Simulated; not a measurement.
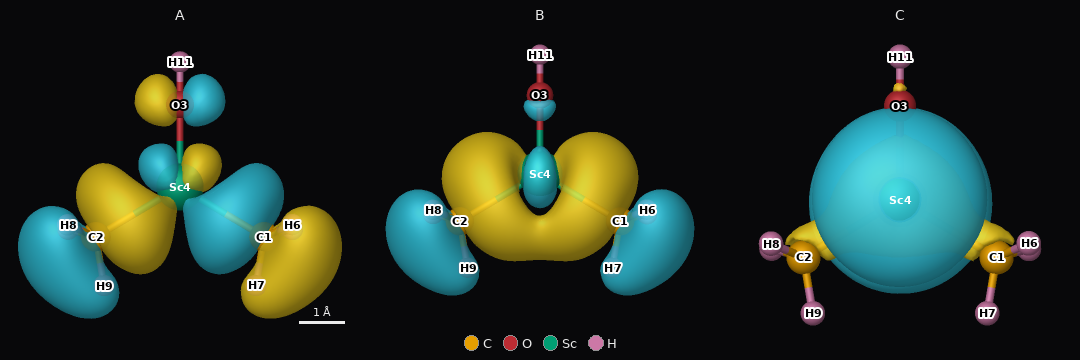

Figure 1: C2H7OSc. Three frontier orbitals at ±0.06 Å⁻³ᐟ² (yellow and cyan are the two phases), in no order.

Geometry: PBE0-D4/def2-SVP.

These are results of isolated molecule in a Gaussian basis; Kohn-Sham density functional theory, functional PBE0, not measurements.

```xyz
11

C     2.1009    0.4681   -0.8697
C    -0.5928   -0.2926    1.6536
O     2.6054   -1.7299    1.8205
Sc    1.4669   -0.5735    0.9536
H     2.9458    1.1614   -0.6941
H     2.4394   -0.2257   -1.6626
H     1.2758    1.0691   -1.2972
H    -1.1610   -1.2411    1.6998
H    -1.1551    0.3881    0.9863
H    -0.6438    0.1401    2.6711
H     3.1919   -2.3453    2.2607
```

Question: Order the three orbitals by energy and name them.

Answer: B is the HOMO−1 (−7.13 eV). By Hirshfeld shares it lies mainly on C1 (about 30 %), C2 (about 30 %) and Sc4 (about 25 %). A is the HOMO (−6.53 eV). It lies mainly on C1 (about 30 %), C2 (about 30 %) and Sc4 (about 25 %). C is the LUMO (−1.67 eV). Its weight (Hirshfeld) is mainly on Sc4 (about 90 %).

Question: What is the HOMO–LUMO gap?

Answer: 4.86 eV between the orbital energies.

Run time: the run behind this (11 atoms in its input) took 9 s on 2 threads of Arm Neoverse V2. The command was `dft run input.yaml --threads 2 --pin off --max-ram 5220MiB --events-out events.jsonl --progress --plain --runs-dir runs`. The host was shared, and the program was a development build.
